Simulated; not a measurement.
**Single-point calculation of Li**

Li (1 atom in the cell), computed with DFT, PBE, PAW with the program's default frozen-core files, scalar-relativistic, no spin polarisation.

Its volume is 0.97 times that of the source entry. It belongs to a series of runs on one base structure; here: volume scaled by 0.974, to set the pressure.

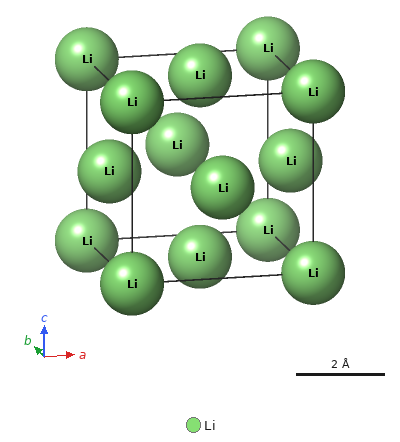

Figure 1. The structure as given in the input (spheres-only view of the cell 4 times as large as that of the calculation, set on its symmetry axes, seen slightly off an axis). An atom can appear more than once, as a periodic image.

**Input file**
```yaml
crystal:
  lattice:
    - [0.0, 2.1423755174, 2.1423755174]
    - [2.1423755174, 0.0, 2.1423755174]
    - [2.1423755174, 2.1423755174, 0.0]
  atoms:
    - { symbol: Li, position: [0.0, 0.0, 0.0] }
kpoints:
  mp_grid: { grid: [15, 15, 15] }
scf:
  occupations: { method: fermi_dirac, width: 0.1 }
hamiltonian:
  xc: pbe
  pseudopotentials: { kind: paw }
output:
  forces: true
  stress: true
  eigenvalues: true
  write_density: true
  write_potential: true
  elf: true
  volumetric_format: npy
```

Run on 1 thread of Arm Neoverse V2, 112 GiB of memory available, shared host.

Command:
```bash
dft run input.yaml --threads 1 --pin off --max-ram 3584MiB --backend cpu --events-out ev --progress --plain --runs-dir out
```

**Output**
```
Engine: dft, aarch64-unknown-linux-gnu
Pseudopotentials: kind: paw
Pseudopotential: Li, paw, valence charge 3, recommended cutoff 420 eV (normal), Li.paw
Functional definition: PBE
  parameter kappa = 0.804
  parameter beta = 0.06672455060314922
  exchange = pbe_x(kappa = kappa, mu = beta*pi^2/3)
  correlation = pbe_c(beta = beta)
Crystal: 1 atoms, lattice volume = 19.666 Å³
Basis set: ecut = 420 eV, 387 PW (Γ), exchange–correlation on 48×48×48 points (8 copies of the dense FFT grid, shifted against one another)
Bands: 6, of which v1, the nominal top of the filled ones, is band 2 counted from 1 (1 counted from 0)
Symmetry: 48 space group operations
Space group: Fm-3m (ITA 225), of the structure as read, at distance tolerance 2.7e-5 Å
k-points: 120 of 3375
Non-local potential: Li, projectors of the file, l = 0: 3, l = 1: 2, l = 2: 1
PAW form: soft (Blöchl's): semilocal exchange-correlation on the pseudo side does not see the compensation charge
PAW one-centre angular grid: Li, 110 points (default); XC on 64 Gauss nodes
Initial density: superposition of atomic densities (neutral atoms: chi_scale 0, normalization atom), corrected by the library's trained network
Initial wavefunctions: pseudopotential atomic-orbital guess
Functional: x = pbe(κ = 0.804, μ = 0.2195149727645171), c = pbe(β = 0.06672455060314922)
SCF iter   1: F=—  HF=-204.694454 eV  |F-HF|=—  |Δ(HF+E_count)|=         —  Δρ=2.21e-4  dr2=1.01e-5  ethr=1.77e-3  ⟨swp⟩=4.1  Hψ=5503  notcnv=0
preconditioner: auto → none  [metal: Δε(μ)=0.079 eV  Ē_g=10.730 eV  σ=0.100 eV  W_gap=0.20  n_scr=0 (ndim 8)  ℏωp=8.4 eV  f_vac=0.000  D(μ)=0.56/eV (n_scr^D=0)]
SCF iter   2: F=—  HF=-204.694455 eV  |F-HF|=—  |Δ(HF+E_count)|=   9.29e-7  Δρ=1.13e-4  dr2=2.64e-6  ethr=3.37e-7  ⟨swp⟩=2.0  Hψ=1815  notcnv=0
iter 3 did not close the SCF: its close was put off for the readings that it lacked (scf_convergence_deferred on its scf_iter line)
SCF iter   3: F=-204.694456 eV  HF=-204.694456 eV  |F-HF|=2.21e-9  |Δ(HF+E_count)|=   1.29e-6  Δρ=4.22e-6  dr2=2.88e-9  ethr=8.81e-8  ⟨swp⟩=1.7  Hψ=810  notcnv=0
iter 4 did not close the SCF: its close was put off for the readings that it lacked (scf_convergence_deferred on its scf_iter line)
SCF iter   4: F=-204.694456 eV  HF=-204.694456 eV  |F-HF|=5.78e-11  |Δ(HF+E_count)|=   1.93e-9  Δρ=8.80e-7  dr2=1.28e-10  ethr=9.59e-11  ⟨swp⟩=1.9  Hψ=872  notcnv=0
iter 5 did not close the SCF: its close was put off for the readings that it lacked (scf_convergence_deferred on its scf_iter line)
SCF iter   5: F=-204.694456 eV  HF=-204.694456 eV  |F-HF|=5.12e-13  |Δ(HF+E_count)|=  6.53e-11  Δρ=7.10e-8  dr2=8.74e-13  ethr=4.26e-12  ⟨swp⟩=1.6  Hψ=791  notcnv=0
SCF iter   6: F=-204.694456 eV  HF=-204.694456 eV  |F-HF|=2.84e-14  |Δ(HF+E_count)|=  5.97e-13  Δρ=2.82e-9  dr2=6.87e-16  ethr=1.00e-12  ⟨swp⟩=2.5  Hψ=2067  notcnv=0
SCF 1 converged in 6 iterations: F = -204.694456 eV  dr2 = 6.87e-16
  greatest PAW one-centre occupation: 1.000 electrons in one spin orbital (limit 2), on the Li atom at site 0 (counted from 0), in its partial waves of l = 0
```

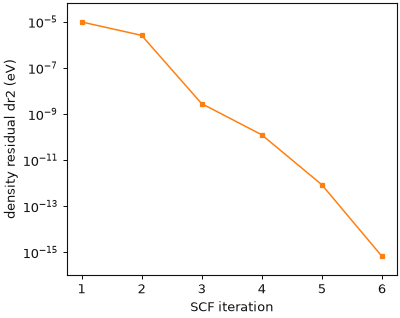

Figure 2. Convergence of the self-consistent field: density residual dr2 against the SCF iteration. The residual falls at every step.

```
SCF converged after 6 iterations
Free energy (F): -204.694456 eV
Harris-Foulkes:  -204.694456 eV  (|F-HF|=2.84e-14)
Internal energy: -204.676782 eV  (E = F + TS)
E sigma→0 (E₀):  -204.685619 eV
Entropy (-TS):   -0.017674 eV (-17.674 meV/atom)
Fermi energy:    1.113597 eV
--- Per-component energies (eV) ---
  E_band       = -90.920582
  E_kinetic    = 21.320367
  E_local      = -131.244273  (includes V_loc(G=0)·N_el)
  E_nonlocal   = -33.231741
  E_hartree    = 38.948176
  E_xc         = -10.116775
  E_vxc        = -13.024701  (∫ρ·V_xc dr)
  E_paw        = -21.015562  (= ΣΔE_a)
  E_vpaw       = -12.636604  (= ΣTr[D̂ρ^β])
  E_aug_tail   = 0.000017  (compensation charges beyond the density's cutoff)
  E_ewald      = -69.336992
  E_smearing   = -0.017674  (= −TS)
  E_closure    = -0.000000  (closes the sum)
  Σ components = -204.694456   (vs F -204.694456, Δ=0.00e0)
--- Forces (eV/Å), atoms counted from 1 ---
  atom   1  Li     0.00000000     0.00000000    -0.00000000
  max |Σ_I F_I| component: 1.08e-32 eV/Å
--- Stress (GPa, compression-positive) ---
        0.425230       0.000000      -0.000000
        0.000000       0.425230       0.000000
        0.000000       0.000000       0.425230
  P = ⅓ Tr σ = 0.4252 GPa (4.252 kbar)
--- Band table (eV; the first three rows and the last of 120) ---
  k-point 0: bands = ["-45.3426", "-2.4919", "15.7843", "15.7843", "15.7843", "19.7075"]
  k-point 1: bands = ["-45.3418", "-2.4114", "14.8834", "15.5960", "15.5960", "18.9925"]
  k-point 2: bands = ["-45.3393", "-2.1699", "12.9323", "15.1871", "15.1871", "18.9459"]
  k-point 119: bands = ["-45.3159", "4.4586", "4.4696", "6.0846", "10.1253", "18.2324"]
```

**File rho_z.tsv**
```
# z_ang	rho[e/angstrom^3]
# format = dft-planar-average/11
# lattice	0.000000000	2.142375517	2.142375517
# lattice	2.142375517	0.000000000	2.142375517
# lattice	2.142375517	2.142375517	0.000000000
# sites	1
# site	3	0.000000000	0.000000000	0.000000000
0.000000	4.757326e-1
0.126241	4.377446e-1
0.252481	3.413188e-1
0.378722	2.274356e-1
0.504963	1.354434e-1
0.631203	8.281237e-2
0.757444	6.236901e-2
0.883685	5.699943e-2
1.009926	5.554523e-2
1.136166	5.506641e-2
1.262407	5.511896e-2
1.388648	5.522519e-2
1.514888	5.524395e-2
1.641129	5.522519e-2
1.767370	5.511896e-2
1.893610	5.506641e-2
2.019851	5.554523e-2
2.146092	5.699943e-2
2.272332	6.236901e-2
2.398573	8.281237e-2
2.524814	1.354434e-1
2.651054	2.274356e-1
2.777295	3.413188e-1
2.903536	4.377446e-1
```

**File v_z.tsv**
```
# z_ang	v_es[eV]	v_tot[eV]
# format = dft-planar-average/11
# xc	pbe
# density_cutoff_ev	1680
# datasets	Li=:simpson_from_first_knot:soft
# lattice	0.000000000	2.142375517	2.142375517
# lattice	2.142375517	0.000000000	2.142375517
# lattice	2.142375517	2.142375517	0.000000000
# sites	1
# site	3	0.000000000	0.000000000	0.000000000
0.000000	-3.524266e0	-1.106685e1
0.126241	-3.333069e0	-1.082308e1
0.252481	-2.796054e0	-1.014864e1
0.378722	-2.003087e0	-9.139655e0
0.504963	-1.059034e0	-7.934102e0
0.631203	-5.487014e-2	-6.716005e0
0.757444	9.017142e-1	-5.603083e0
0.883685	1.669413e0	-4.736575e0
1.009926	2.170769e0	-4.265120e0
1.136166	2.507273e0	-4.021923e0
1.262407	2.767861e0	-3.789399e0
1.388648	2.926710e0	-3.627773e0
1.514888	2.980325e0	-3.580653e0
1.641129	2.926710e0	-3.627773e0
1.767370	2.767861e0	-3.789399e0
1.893610	2.507273e0	-4.021923e0
2.019851	2.170769e0	-4.265120e0
2.146092	1.669413e0	-4.736575e0
2.272332	9.017142e-1	-5.603083e0
2.398573	-5.487014e-2	-6.716005e0
2.524814	-1.059034e0	-7.934102e0
2.651054	-2.003087e0	-9.139655e0
2.777295	-2.796054e0	-1.014864e1
2.903536	-3.333069e0	-1.082308e1
```

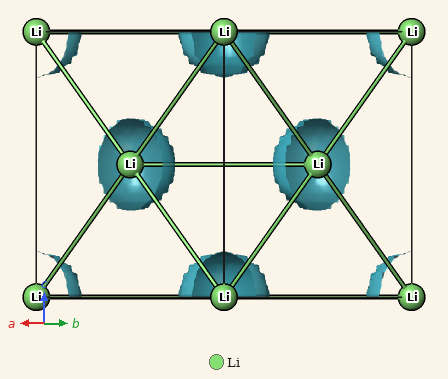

Figure 3. Isosurface of the valence electron density at 0.1 e/Å³ (cyan), seen along [110]. Sticks mark near contacts. The outline is the cell set on symmetry axes. At this value the density breaks into separate islands; it holds about 65 % of the electrons treated as valence (semicore included). It is pinched off along the Li–Li (3.03 Å) contacts. On the grid the lowest density along these lines, outside the cores, is 0.05 e/Å³ (Li–Li, 3.03 Å). In a PAW calculation such maps are meaningful between the atoms, not at the nuclei.

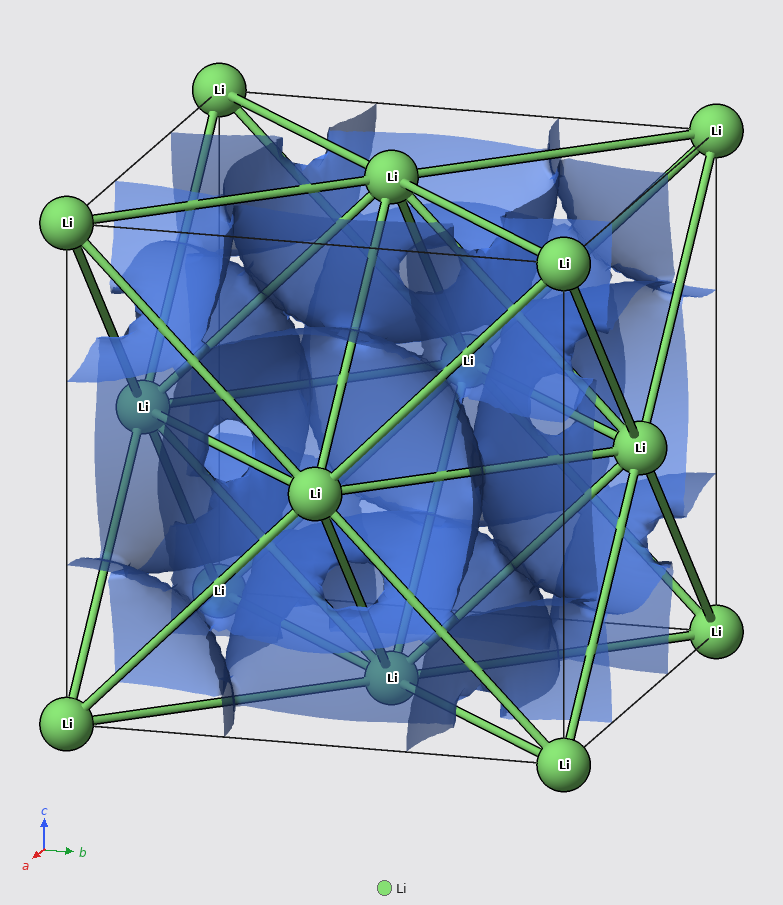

Figure 4. Isosurface of the electron localisation function at 0.55 (blue), seen slightly off an axis. Only the valence region is drawn (cores and ρ < 0.01 e/Å³ removed). Sticks mark near contacts. The outline is the cell set on symmetry axes. Along the contacts the grid gives the following. Li–Li (3.03 Å): the ELF is about 0.55 at the midpoint, which marks metallic bonding.

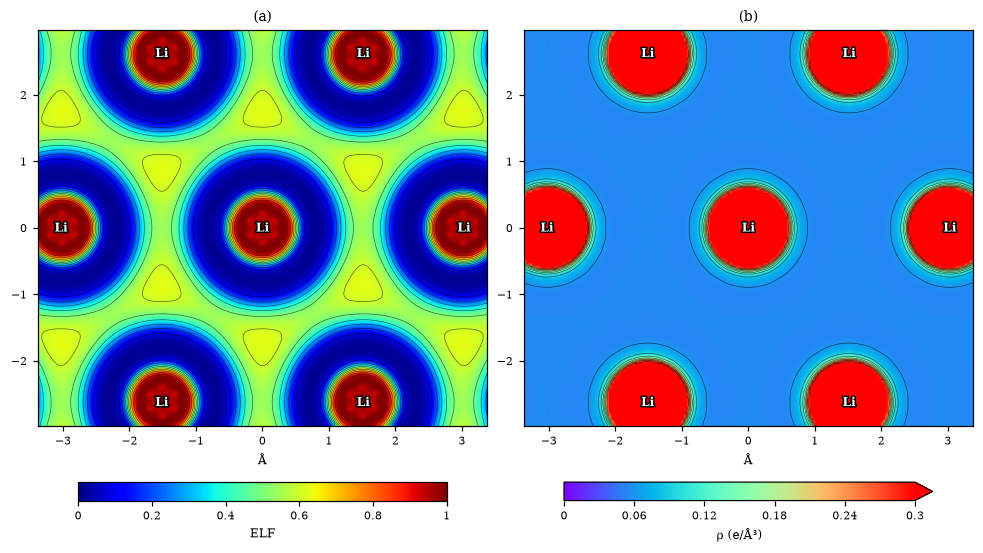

Figure 5. (a) ELF; (b) valence charge density (pseudo) on the (111) plane of the conventional cell. The section cuts through Li sites. Li–Li (3.03 Å): the density is about 0.06 e/Å³ at the midpoint; the ELF is about 0.55 at the midpoint, as expected for nearly free electrons, as in a simple metal. Away from the nuclei the density in this plane falls to 0.05 e/Å³ at its lowest. The ELF has a maximum of about 0.65 in the space between the atoms. The strong features right at Li lie inside the PAW spheres (semicore, d or f shells) and say nothing about bonding.

**Summary**

| quantity | value |
| --- | --- |
| outcome | converged |
| space group (tolerance 0.01 Å) | Fm-3m (225) |
| electrons treated | 3 |
| free energy | −204.6945 eV |
| Fermi energy | 1.114 eV |
| pressure | 0.43 GPa |
| largest force (length of the vector) | under 0.001 eV/Å |
| wall time | 1.2 s |
| peak memory | 0.26 GiB |
